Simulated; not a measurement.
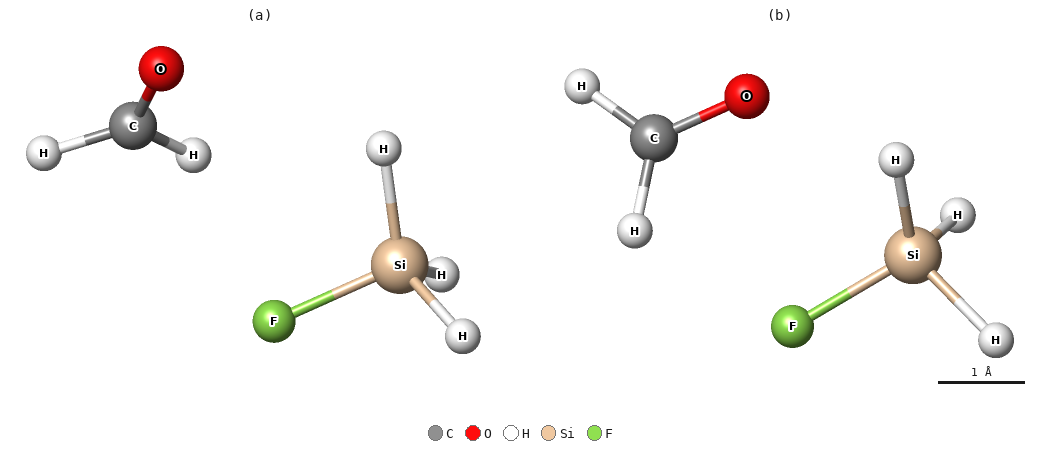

The structure of CH5FOSi (coarse preliminary run) before (left) and after (right) a relaxation, at one scale.

The picture is a ball-and-stick view, seen from a free direction.

Method: RKS PBE-D4/def2-SVP. Settings: force threshold 0.03 eV/Å; at most 250 steps.

Describe what moved and what it gained.

The largest move after the best rigid fit is that of an H atom, 1.57 Å. Largest moves by element: H 1.57 Å, O 1.14 Å, C 0.16 Å, Si 0.14 Å, F 0.11 Å. Near-neighbour distances that change, for instance: H–Si 1.454 → 1.506 Å, F–Si 1.610 → 1.650 Å, C–H 1.102 → 1.129 Å, C–O 1.193 → 1.214 Å. Among the angles between lasting bonds that change: F–Si–H 103.5° → 110.2°, H–Si–H 113.8° → 108.9°, H–Si–H 112.8° → 108.8°. Over 29 accepted moves (37 points after the start) the energy falls by 7.47 kcal/mol. Largest force component: 1.4 eV/Å at the start, 0.021 eV/Å at the end. The line search rejected the trial steps at points 2, 10, 16, 22, 25, 31, 33, 36 of the run, counted from 0. The forces were under the threshold at step 34 (counted from 0), but the run went on from there.

Limits of the set-up: the start holds two separate molecules, 2.9 Å apart at their closest, whose relative position is a soft coordinate.

Time and hardware: the run behind this (9 atoms in its input) took 28 s on 4 threads of Arm Neoverse V2. Launch command: `dft run in.yaml --threads 4 --pin off --events-out ev --progress --plain --max-ram 9574MiB`. The host was shared, and the program was a development build.
